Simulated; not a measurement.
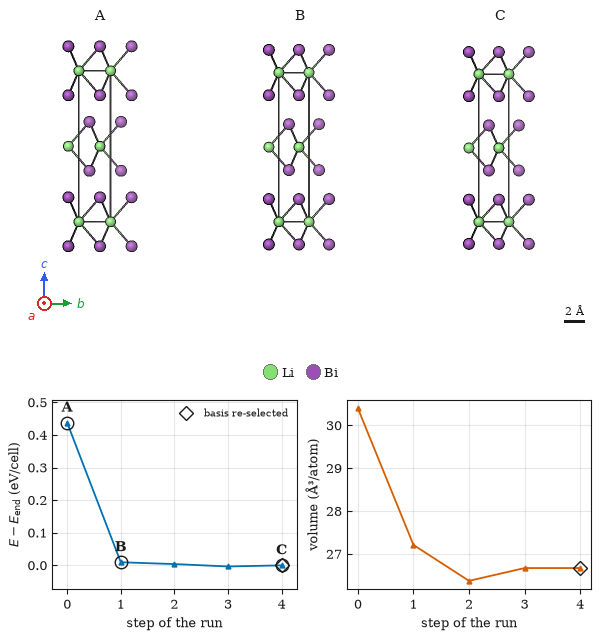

Frames of a relaxation of solid LiBi₂ (a generated structure, set up in P-6m2) (coarse preliminary run), marked on the history of the run. A ball-and-stick model of the cell of the calculation, seen along the a axis.

The calculation used DFT PBE, scalar-relativistic, plane waves, PAW. (plane-wave cutoff 420 eV; k-point mesh 6 × 6 × 1; occupations gaussian; smearing width 0.1 eV; no spin polarisation; cell and atoms relaxed; force threshold 0.04 eV/Å; at most 70 steps)

Q: Describe the path.

A: After 3 accepted moves (4 points after the start) the energy has fallen by 0.438 eV per cell of the calculation. The largest force component goes from 0.47 to 0.0091 eV/Å. The pressure goes from −2.90 to 0.02 GPa. The SCF was repeated once at an unchanged geometry on a basis and grid sized afresh for the cell, which shifted the energy by 3.4 meV per cell of the calculation at most. The largest moves relative to the cell, 0.19 Å, are those of Bi atoms. Li stays in place. Cell: a = b 3.707 → 3.511 Å (−5.3 %), c 15.328 → 14.991 Å (−2.2 %). Volume −12.3 %. Some distances before and after: Bi–Li 3.280 → 3.023 Å, Bi–Li 3.280 → 3.058 Å. Bond angles that change, for instance: Bi–Li–Bi 98.6° → 95.8°, Li–Bi–Li 68.8° → 71.0°, Bi–Li–Bi 68.8° → 71.0°. The space group stays P-6m2 (No. 187). The run took 56 s on 1 thread of Intel(R) Xeon(R) Processor @ 2.50GHz (Skylake/Cascade Lake), with other jobs on the host, peak memory 0.41 GiB. Energy changes below include the shifts from bases selected anew. From step 0 to 1: Bi atoms move most (0.15 Å), volume −10.5 %, energy −0.428 eV per cell of the calculation. From step 1 to 4: Bi atoms move most (0.04 Å), volume −2.0 %, energy −9.5 meV per cell of the calculation.

```
step  E − E(0), meV/atom  largest force component, eV/Å  pressure, GPa  volume, Å³/atom                      note
   0                0.00                         0.4693          -2.90           30.398                          
   1              -71.38                         0.1219          -0.63           27.212                          
   2              -72.30                         0.1098           0.52           26.374                          
   3              -73.53                         0.0089           0.02           26.673                          
   4              -72.97                         0.0091           0.02           26.673  same geometry, new basis
```
